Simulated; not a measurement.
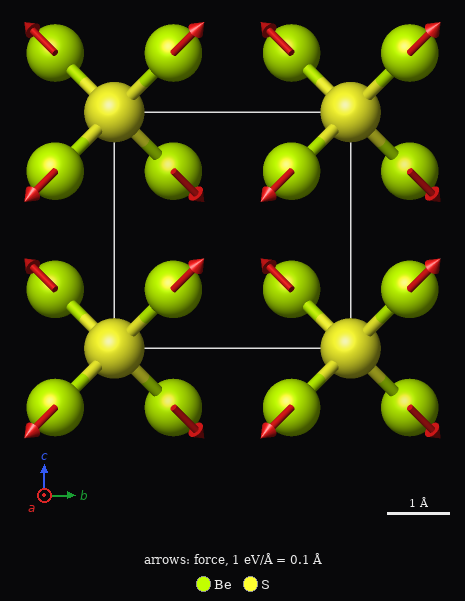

Starting geometry of solid Be$_{4}$S (a generated structure, set up in P-43m) (coarse preliminary run) with the computed forces as red arrows. A ball-and-stick model of the cell of the calculation, seen along the a axis.

Level of theory: DFT PBE, scalar-relativistic, plane waves, PAW. Set-up: plane-wave cutoff 420 eV; k-point mesh 4 × 4 × 4; occupations gaussian; smearing width 0.1 eV; no spin polarisation; cell and atoms relaxed; force threshold 0.04 eV/Å; at most 70 steps.

### Is this structure relaxed? If not, where do the atoms go?

It isn't relaxed: the largest force vector, on Be atoms, is 8.75 eV/Å. The atoms end up moving mostly along the starting forces (cosine between the two patterns 1.00). The largest moves relative to the cell, 0.34 Å, are those of Be atoms. S stays in place. The volume changes by +0.5 %, with a = b = c 3.858 → 3.864 Å (+0.2 %). Some distances before and after: Be–S 1.670 → 2.013 Å. The space group stays P-43m (No. 215). The energy falls by 1095 meV per atom in 4 accepted moves (5 points after the start). The largest force component goes from 5.1 to 0.027 eV/Å. Pressure: 36.33 GPa at the start and −0.09 GPa at the end. At 1 point the geometry stayed and the basis and grid were re-selected for the new cell (energy shift of less than 0.05 meV per atom at most each time). The run took 6.7 s on 1 thread of Arm Neoverse V1 (shared host), peak memory 0.28 GiB.

Limits of the set-up: the k-point mesh may be coarse for a cell with partly filled bands.
